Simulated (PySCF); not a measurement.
# C₄H₄BBrO: core binding energies at several levels of theory

Aim: compute the core binding energies of C₄H₄BBrO (`Bc1ccc(Br)o1`) at several levels, and see how far they spread and what each costs.

The runs use PySCF 2.14.0, with density-fitted response routines of our own; the level of theory stands in each step. All values are computed, except where a source is named. Atoms are numbered from 0 throughout.

## Step 1: Starting geometry

11 atoms, charge 0, multiplicity 1; geometry from: PBE0-D3(BJ)/def2-SVP.

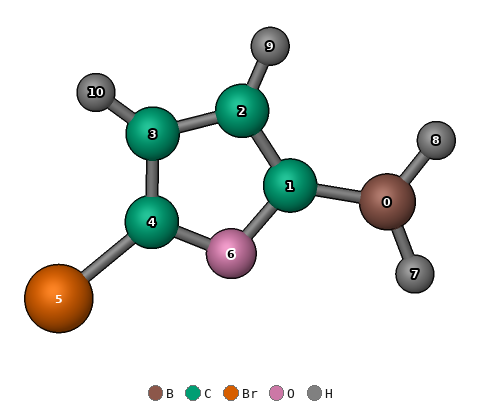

The starting geometry (boron brown, carbon teal, bromine orange, oxygen pink, hydrogen grey), atoms numbered.

## Step 2: X-ray photoelectron lines: SCAN, X2C

Job settings and geometry (Å):

```
{"job": {"kind": "xps"}, "charge": 0, "multiplicity": 1}
B     -1.871373    -0.738961     0.786753
C     -0.560597    -0.228699     0.230390
C      0.086054     0.993878     0.329578
C      1.288164     0.918980    -0.405455
C      1.299022    -0.360640    -0.912550
Br     2.551159    -1.209170    -1.973815
O      0.230054    -1.048090    -0.556115
H     -2.247017    -1.860729     0.553376
H     -2.527371     0.009401     1.470288
H     -0.290749     1.849983     0.886931
H      2.050611     1.678863    -0.554394
```

Level: delta-SCF UKS SCAN, pcX-2 on the ionised atom, pcseg-1 elsewhere, spin-free X2C.

On the command line:

```sh
> OMP_NUM_THREADS=1 python probes_run.py task.json out
```

This one command runs all jobs of the session in turn.

What it wrote:

```text
ground state, core basis on atom 0 (B), 162 functions
  cycle   1  E = -2853.39527968  |g| = 4.89e-01
  cycle   2  E = -2853.24048997  |g| = 9.30e-01
  cycle   3  E = -2853.44995999  |g| = 1.79e-01
  cycle   4  E = -2853.45728687  |g| = 6.79e-02
  cycle   5  E = -2853.45843480  |g| = 2.36e-02
  cycle   6  E = -2853.45859327  |g| = 8.61e-03
  cycle   7  E = -2853.45861228  |g| = 4.33e-03
  cycle   8  E = -2853.45861420  |g| = 1.24e-03
  cycle   9  E = -2853.45861839  |g| = 3.55e-04
  E(ground) = -2853.61464529 Eh
hole in B 1s of atom 0
  cycle   1  E = -2845.85536990  |g| = 1.16e+00
  cycle   2  E = -2844.16522671  |g| = 1.86e+00
  cycle   3  E = -2846.02502368  |g| = 5.78e-01
  cycle   4  E = -2846.13849010  |g| = 4.87e-01
  cycle   5  E = -2846.27444756  |g| = 1.89e-01
  cycle   6  E = -2846.29577041  |g| = 6.17e-02
  cycle   7  E = -2846.29875474  |g| = 4.57e-02
  cycle   8  E = -2846.30011946  |g| = 2.45e-02
  cycle   9  E = -2846.30127435  |g| = 1.51e-02
  cycle  10  E = -2846.30178149  |g| = 1.41e-02
  cycle  11  E = -2846.30194083  |g| = 5.78e-03
  cycle  12  E = -2846.30196932  |g| = 2.88e-03
  cycle  13  E = -2846.30197727  |g| = 1.97e-03
  cycle  14  E = -2846.30198361  |g| = 1.22e-03
  cycle  15  E = -2846.30198879  |g| = 9.31e-04
  cycle  16  E = -2846.30199128  |g| = 5.47e-04
  cycle  17  E = -2846.30199053  |g| = 3.75e-04
  E(ion) = -2846.45762979 Eh   <S^2> = 1.1694   hole on atom = 1.000   binding energy = 194.752 eV
ground state, core basis on atom 1 (C), 162 functions
  cycle   1  E = -2853.47121588  |g| = 5.96e-02
  cycle   2  E = -2853.47096671  |g| = 3.54e-02
  cycle   3  E = -2853.47071533  |g| = 4.54e-02
  cycle   4  E = -2853.47131073  |g| = 1.06e-02
  cycle   5  E = -2853.47133592  |g| = 1.43e-03
  cycle   6  E = -2853.47133545  |g| = 4.06e-04
  E(ground) = -2853.62651761 Eh
hole in C 1s of atom 1
  cycle   1  E = -2842.17601371  |g| = 1.52e+00
  cycle   2  E = -2838.23247926  |g| = 3.03e+00
  cycle   3  E = -2842.40241788  |g| = 8.42e-01
  cycle   4  E = -2842.64012325  |g| = 5.74e-01
  cycle   5  E = -2842.73522446  |g| = 2.33e-01
  cycle   6  E = -2842.76049097  |g| = 9.32e-02
  cycle   7  E = -2842.76493507  |g| = 2.76e-02
  cycle   8  E = -2842.76523853  |g| = 1.56e-02
  cycle   9  E = -2842.76536969  |g| = 4.06e-03
  cycle  10  E = -2842.76538570  |g| = 2.06e-03
  cycle  11  E = -2842.76539307  |g| = 1.23e-03
  cycle  12  E = -2842.76539702  |g| = 9.89e-04
  cycle  13  E = -2842.76539941  |g| = 5.86e-04
  cycle  14  E = -2842.76540106  |g| = 2.93e-04
  E(ion) = -2842.91874350 Eh   <S^2> = 0.7771   hole on atom = 1.000   binding energy = 291.373 eV
ground state, core basis on atom 2 (C), 162 functions
  cycle   1  E = -2853.46986594  |g| = 6.08e-02
  cycle   2  E = -2853.46957457  |g| = 4.21e-02
  cycle   3  E = -2853.46964424  |g| = 3.71e-02
  cycle   4  E = -2853.46997744  |g| = 1.37e-02
  cycle   5  E = -2853.47002692  |g| = 1.10e-03
  cycle   6  E = -2853.47002695  |g| = 4.47e-04
  E(ground) = -2853.62465924 Eh
hole in C 1s of atom 2
  cycle   1  E = -2842.18894428  |g| = 1.52e+00
  cycle   2  E = -2839.62425311  |g| = 2.33e+00
  cycle   3  E = -2842.28364739  |g| = 8.49e-01
  cycle   4  E = -2842.66558707  |g| = 4.58e-01
  cycle   5  E = -2842.71021132  |g| = 3.38e-01
  cycle   6  E = -2842.76996607  |g| = 1.09e-01
  cycle   7  E = -2842.77611810  |g| = 3.06e-02
  cycle   8  E = -2842.77645062  |g| = 2.22e-02
  cycle   9  E = -2842.77672508  |g| = 5.31e-03
  cycle  10  E = -2842.77676089  |g| = 4.16e-03
  cycle  11  E = -2842.77678524  |g| = 2.68e-03
  cycle  12  E = -2842.77680544  |g| = 1.44e-03
  cycle  13  E = -2842.77681156  |g| = 6.21e-04
  cycle  14  E = -2842.77681291  |g| = 2.62e-04
  E(ion) = -2842.93023583 Eh   <S^2> = 0.7948   hole on atom = 1.000   binding energy = 291.010 eV
ground state, core basis on atom 3 (C), 162 functions
  cycle   1  E = -2853.47012145  |g| = 6.00e-02
  cycle   2  E = -2853.46985234  |g| = 4.00e-02
  cycle   3  E = -2853.46989093  |g| = 3.70e-02
  cycle   4  E = -2853.47021463  |g| = 1.22e-02
  cycle   5  E = -2853.47025866  |g| = 7.59e-04
  cycle   6  E = -2853.47025835  |g| = 4.09e-04
  E(ground) = -2853.62540993 Eh
hole in C 1s of atom 3
  cycle   1  E = -2842.19349238  |g| = 1.52e+00
  cycle   2  E = -2840.91542288  |g| = 2.14e+00
  cycle   3  E = -2842.57957262  |g| = 6.09e-01
  cycle   4  E = -2842.64306894  |g| = 5.29e-01
  cycle   5  E = -2842.77206029  |g| = 1.33e-01
  cycle   6  E = -2842.77974387  |g| = 5.90e-02
  cycle   7  E = -2842.78129700  |g| = 1.74e-02
  cycle   8  E = -2842.78143839  |g| = 8.73e-03
  cycle   9  E = -2842.78149006  |g| = 4.01e-03
  cycle  10  E = -2842.78150924  |g| = 2.50e-03
  cycle  11  E = -2842.78151992  |g| = 1.96e-03
  cycle  12  E = -2842.78152814  |g| = 8.67e-04
  cycle  13  E = -2842.78153215  |g| = 4.37e-04
  E(ion) = -2842.93534793 Eh   <S^2> = 0.7808   hole on atom = 1.000   binding energy = 290.891 eV
ground state, core basis on atom 4 (C), 162 functions
  cycle   1  E = -2853.47678295  |g| = 6.02e-02
  cycle   2  E = -2853.47660036  |g| = 3.29e-02
  cycle   3  E = -2853.47639510  |g| = 4.29e-02
  cycle   4  E = -2853.47687987  |g| = 1.09e-02
  cycle   5  E = -2853.47691145  |g| = 1.32e-03
  cycle   6  E = -2853.47691092  |g| = 2.35e-04
  E(ground) = -2853.63193285 Eh
hole in C 1s of atom 4
  cycle   1  E = -2842.10230816  |g| = 1.53e+00
  cycle   2  E = -2837.38874226  |g| = 3.14e+00
  cycle   3  E = -2840.87473720  |g| = 1.27e+00
  cycle   4  E = -2841.67980087  |g| = 1.05e+00
  cycle   5  E = -2842.68525773  |g| = 1.93e-01
  cycle   6  E = -2842.67306036  |g| = 2.60e-01
  cycle   7  E = -2842.70315679  |g| = 8.72e-02
  cycle   8  E = -2842.70654409  |g| = 2.33e-02
  cycle   9  E = -2842.70685254  |g| = 8.37e-03
  cycle  10  E = -2842.70696449  |g| = 5.09e-03
  cycle  11  E = -2842.70704923  |g| = 3.98e-03
  cycle  12  E = -2842.70711308  |g| = 2.67e-03
  cycle  13  E = -2842.70713947  |g| = 1.85e-03
  cycle  14  E = -2842.70714420  |g| = 1.06e-03
  cycle  15  E = -2842.70714750  |g| = 4.96e-04
  E(ion) = -2842.85920918 Eh   <S^2> = 0.8279   hole on atom = 1.000   binding energy = 293.141 eV
ground state, core basis on atom 6 (O), 162 functions
  cycle   1  E = -2853.49688162  |g| = 1.04e-01
  cycle   2  E = -2853.49434608  |g| = 1.24e-01
  cycle   3  E = -2853.49640036  |g| = 6.89e-02
  cycle   4  E = -2853.49733814  |g| = 1.41e-02
  cycle   5  E = -2853.49739345  |g| = 1.95e-03
  cycle   6  E = -2853.49739517  |g| = 1.31e-03
  cycle   7  E = -2853.49739494  |g| = 1.63e-04
  E(ground) = -2853.65002640 Eh
hole in O 1s of atom 6
  cycle   1  E = -2832.80267213  |g| = 2.23e+00
  cycle   2  E = -2831.41105136  |g| = 2.67e+00
  cycle   3  E = -2833.27444448  |g| = 8.29e-01
  cycle   4  E = -2833.40395539  |g| = 6.66e-01
  cycle   5  E = -2833.63020238  |g| = 1.45e-01
  cycle   6  E = -2833.63733457  |g| = 9.21e-02
  cycle   7  E = -2833.64248518  |g| = 2.72e-02
  cycle   8  E = -2833.64280415  |g| = 1.44e-02
  cycle   9  E = -2833.64291982  |g| = 3.25e-03
  cycle  10  E = -2833.64293065  |g| = 1.59e-03
  cycle  11  E = -2833.64293199  |g| = 1.15e-03
  cycle  12  E = -2833.64293710  |g| = 8.35e-04
  cycle  13  E = -2833.64294199  |g| = 6.77e-04
  cycle  14  E = -2833.64294687  |g| = 5.63e-04
  cycle  15  E = -2833.64294942  |g| = 4.97e-04
  E(ion) = -2833.79573584 Eh   <S^2> = 0.7666   hole on atom = 1.000   binding energy = 540.263 eV
```

Run time: 69 s. Hardware: 1 thread of Intel Xeon Platinum 8175M at 2.50GHz, shared host; peak memory 0.55 GiB.

The holes in one table. −ε is the ground-state orbital energy:

```
     hole  stands for                                          environment          ΔSCF (eV)  −ε (eV)   ⟨S²⟩
B1s on B0          B0                               boron bonded to C, 2 H  194.75 (doubtful)    180.0  1.169
C1s on C1          C1  substituted aromatic carbon next to the ring oxygen             291.37    275.0  0.777
C1s on C2          C2                                          aromatic CH             291.01    274.6  0.795
C1s on C3          C3                                          aromatic CH             290.89    274.5  0.781
C1s on C4          C4                      aromatic carbon bearing bromine             293.14    277.2  0.828
O1s on O6          O6                                 aromatic ring oxygen             540.26    519.1  0.767
```

Doubtful: the ion did not converge, its hole moved, or its ⟨S²⟩ is well above 0.75.

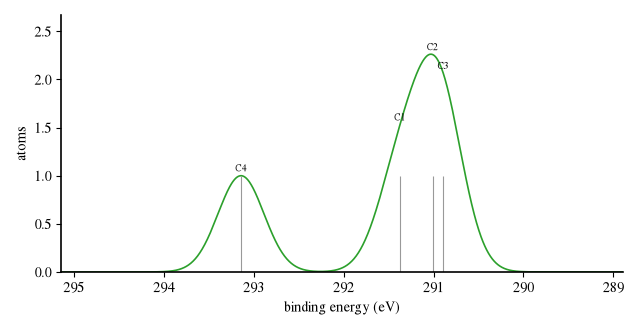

The C1s photoelectron lines, weighted by the number of atoms. Lines are broadened to a width of 0.60 eV (Gaussian).

## Step 3: Core holes by ΔSCF: B3LYP, X2C

Settings changed since step 2:

```diff
@@ -1,2 +1,2 @@
-{"job": {"kind": "xps"}, "charge": 0, "multiplicity": 1}
+{"job": {"kind": "xps", "xc": "B3LYP"}, "charge": 0, "multiplicity": 1}
 B     -1.871373    -0.738961     0.786753
```

Level: delta-SCF UKS B3LYP, pcX-2 on the ionised atom, pcseg-1 elsewhere, spin-free X2C.

What it wrote:

```text
ground state, core basis on atom 0 (B), 162 functions
  cycle   1  E = -2853.57021857  |g| = 5.22e-01
  cycle   2  E = -2853.43409873  |g| = 9.57e-01
  cycle   3  E = -2853.63495464  |g| = 1.10e-01
  cycle   4  E = -2853.63724625  |g| = 5.57e-02
  cycle   5  E = -2853.63799526  |g| = 1.60e-02
  cycle   6  E = -2853.63807103  |g| = 4.81e-03
  cycle   7  E = -2853.63807651  |g| = 2.14e-03
  cycle   8  E = -2853.63807521  |g| = 3.75e-04
  E(ground) = -2853.64188965 Eh
hole in B 1s of atom 0
  cycle   1  E = -2846.01926640  |g| = 1.16e+00
  cycle   2  E = -2844.52007407  |g| = 1.79e+00
  cycle   3  E = -2846.24881336  |g| = 5.21e-01
  cycle   4  E = -2846.38064646  |g| = 3.69e-01
  cycle   5  E = -2846.45098820  |g| = 1.44e-01
  cycle   6  E = -2846.46276816  |g| = 3.48e-02
  cycle   7  E = -2846.46350432  |g| = 2.47e-02
  cycle   8  E = -2846.46393921  |g| = 8.39e-03
  cycle   9  E = -2846.46420952  |g| = 6.60e-03
  cycle  10  E = -2846.46452267  |g| = 4.80e-03
  cycle  11  E = -2846.46467301  |g| = 3.52e-03
  cycle  12  E = -2846.46467920  |g| = 1.56e-03
  cycle  13  E = -2846.46468120  |g| = 3.55e-04
  E(ion) = -2846.46852170 Eh   <S^2> = 0.9424   hole on atom = 1.000   binding energy = 195.197 eV
ground state, core basis on atom 1 (C), 162 functions
  cycle   1  E = -2853.64809353  |g| = 4.64e-02
  cycle   2  E = -2853.64792469  |g| = 3.46e-02
  cycle   3  E = -2853.64809631  |g| = 2.22e-02
  cycle   4  E = -2853.64821746  |g| = 6.96e-03
  cycle   5  E = -2853.64823069  |g| = 8.73e-04
  cycle   6  E = -2853.64823067  |g| = 2.28e-04
  E(ground) = -2853.65201096 Eh
hole in C 1s of atom 1
  cycle   1  E = -2842.35788867  |g| = 1.53e+00
  cycle   2  E = -2839.85097850  |g| = 2.72e+00
  cycle   3  E = -2842.77538497  |g| = 5.60e-01
  cycle   4  E = -2842.85587769  |g| = 4.56e-01
  cycle   5  E = -2842.93327340  |g| = 1.18e-01
  cycle   6  E = -2842.93875904  |g| = 4.37e-02
  cycle   7  E = -2842.93962727  |g| = 1.19e-02
  cycle   8  E = -2842.93969014  |g| = 5.72e-03
  cycle   9  E = -2842.93970714  |g| = 1.88e-03
  cycle  10  E = -2842.93970902  |g| = 6.82e-04
  cycle  11  E = -2842.93970935  |g| = 3.58e-04
  E(ion) = -2842.94351329 Eh   <S^2> = 0.7636   hole on atom = 1.000   binding energy = 291.393 eV
ground state, core basis on atom 2 (C), 162 functions
  cycle   1  E = -2853.64671164  |g| = 4.55e-02
  cycle   2  E = -2853.64649875  |g| = 3.55e-02
  cycle   3  E = -2853.64662704  |g| = 2.70e-02
  cycle   4  E = -2853.64680413  |g| = 6.29e-03
  cycle   5  E = -2853.64681101  |g| = 5.53e-04
  cycle   6  E = -2853.64681148  |g| = 1.25e-04
  E(ground) = -2853.65044731 Eh
hole in C 1s of atom 2
  cycle   1  E = -2842.37098721  |g| = 1.52e+00
  cycle   2  E = -2841.48109686  |g| = 1.98e+00
  cycle   3  E = -2842.84226566  |g| = 4.88e-01
  cycle   4  E = -2842.87855580  |g| = 4.03e-01
  cycle   5  E = -2842.94800507  |g| = 6.43e-02
  cycle   6  E = -2842.94984357  |g| = 1.39e-02
  cycle   7  E = -2842.94990958  |g| = 1.03e-02
  cycle   8  E = -2842.94996965  |g| = 2.94e-03
  cycle   9  E = -2842.94997767  |g| = 1.74e-03
  cycle  10  E = -2842.94998170  |g| = 9.18e-04
  cycle  11  E = -2842.94998489  |g| = 3.82e-04
  E(ion) = -2842.95356320 Eh   <S^2> = 0.7673   hole on atom = 1.000   binding energy = 291.077 eV
ground state, core basis on atom 3 (C), 162 functions
  cycle   1  E = -2853.64692402  |g| = 4.41e-02
  cycle   2  E = -2853.64683047  |g| = 2.57e-02
  cycle   3  E = -2853.64688058  |g| = 2.11e-02
  cycle   4  E = -2853.64698883  |g| = 5.31e-03
  cycle   5  E = -2853.64699773  |g| = 2.98e-04
  E(ground) = -2853.65088550 Eh
hole in C 1s of atom 3
  cycle   1  E = -2842.37565925  |g| = 1.53e+00
  cycle   2  E = -2841.41322575  |g| = 2.01e+00
  cycle   3  E = -2842.84197187  |g| = 4.74e-01
  cycle   4  E = -2842.88054511  |g| = 4.01e-01
  cycle   5  E = -2842.95259395  |g| = 7.40e-02
  cycle   6  E = -2842.95488677  |g| = 2.61e-02
  cycle   7  E = -2842.95516847  |g| = 7.53e-03
  cycle   8  E = -2842.95519673  |g| = 2.46e-03
  cycle   9  E = -2842.95520152  |g| = 1.46e-03
  cycle  10  E = -2842.95520421  |g| = 6.24e-04
  cycle  11  E = -2842.95520356  |g| = 4.27e-04
  E(ion) = -2842.95899256 Eh   <S^2> = 0.7632   hole on atom = 1.000   binding energy = 290.941 eV
ground state, core basis on atom 4 (C), 162 functions
  cycle   1  E = -2853.65249891  |g| = 5.10e-02
  cycle   2  E = -2853.65187128  |g| = 5.95e-02
  cycle   3  E = -2853.65261785  |g| = 2.22e-02
  cycle   4  E = -2853.65272887  |g| = 6.41e-03
  cycle   5  E = -2853.65274088  |g| = 4.32e-04
  E(ground) = -2853.65675097 Eh
hole in C 1s of atom 4
  cycle   1  E = -2842.28299256  |g| = 1.54e+00
  cycle   2  E = -2839.77931017  |g| = 2.72e+00
  cycle   3  E = -2842.65924193  |g| = 5.72e-01
  cycle   4  E = -2842.75016886  |g| = 4.61e-01
  cycle   5  E = -2842.87214193  |g| = 1.20e-01
  cycle   6  E = -2842.87849565  |g| = 4.44e-02
  cycle   7  E = -2842.87914159  |g| = 3.27e-02
  cycle   8  E = -2842.87960180  |g| = 7.36e-03
  cycle   9  E = -2842.87963430  |g| = 2.73e-03
  cycle  10  E = -2842.87964544  |g| = 1.25e-03
  cycle  11  E = -2842.87965356  |g| = 5.87e-04
  cycle  12  E = -2842.87965328  |g| = 3.81e-04
  E(ion) = -2842.88368448 Eh   <S^2> = 0.7765   hole on atom = 1.000   binding energy = 293.150 eV
ground state, core basis on atom 6 (O), 162 functions
  cycle   1  E = -2853.67267381  |g| = 7.43e-02
  cycle   2  E = -2853.67179627  |g| = 7.93e-02
  cycle   3  E = -2853.67268922  |g| = 3.80e-02
  cycle   4  E = -2853.67296572  |g| = 7.57e-03
  cycle   5  E = -2853.67298122  |g| = 7.62e-04
  cycle   6  E = -2853.67298334  |g| = 2.63e-04
  E(ground) = -2853.67661060 Eh
hole in O 1s of atom 6
  cycle   1  E = -2832.99155098  |g| = 2.25e+00
  cycle   2  E = -2831.99218727  |g| = 2.53e+00
  cycle   3  E = -2833.62352693  |g| = 6.42e-01
  cycle   4  E = -2833.68615179  |g| = 5.25e-01
  cycle   5  E = -2833.82474699  |g| = 7.84e-02
  cycle   6  E = -2833.82670966  |g| = 4.23e-02
  cycle   7  E = -2833.82765168  |g| = 9.97e-03
  cycle   8  E = -2833.82769560  |g| = 4.45e-03
  cycle   9  E = -2833.82770634  |g| = 7.79e-04
  cycle  10  E = -2833.82770571  |g| = 2.48e-04
  E(ion) = -2833.83144837 Eh   <S^2> = 0.7576   hole on atom = 1.000   binding energy = 540.014 eV
```

Run time: 93 s. Hardware: 1 thread of Intel Xeon Platinum 8175M at 2.50GHz, shared host; peak memory 0.75 GiB.

Binding energies by hole, beside the orbital energy of the ground state; the difference holds orbital relaxation and, for a density functional, its self-interaction error:

```
     hole  stands for                                          environment          ΔSCF (eV)  −ε (eV)   ⟨S²⟩
B1s on B0          B0                               boron bonded to C, 2 H  195.20 (doubtful)    183.6  0.942
C1s on C1          C1  substituted aromatic carbon next to the ring oxygen             291.39    278.3  0.764
C1s on C2          C2                                          aromatic CH             291.08    277.9  0.767
C1s on C3          C3                                          aromatic CH             290.94    277.8  0.763
C1s on C4          C4                      aromatic carbon bearing bromine             293.15    280.5  0.777
O1s on O6          O6                                 aromatic ring oxygen             540.01    523.4  0.758
```

Doubtful: the ion did not converge, its hole moved, or its ⟨S²⟩ is well above 0.75.

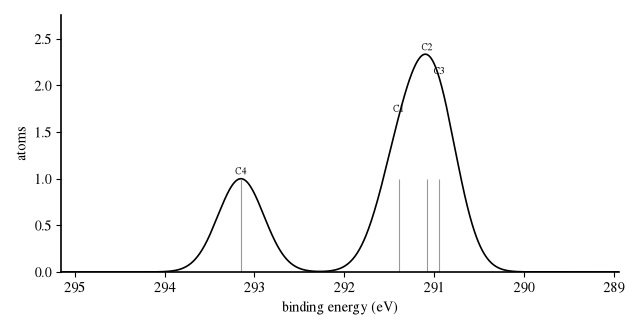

The C1s photoelectron lines, weighted by the number of atoms. Lines are broadened to a width of 0.60 eV (Gaussian).

(Continued in part 2 of 4.)
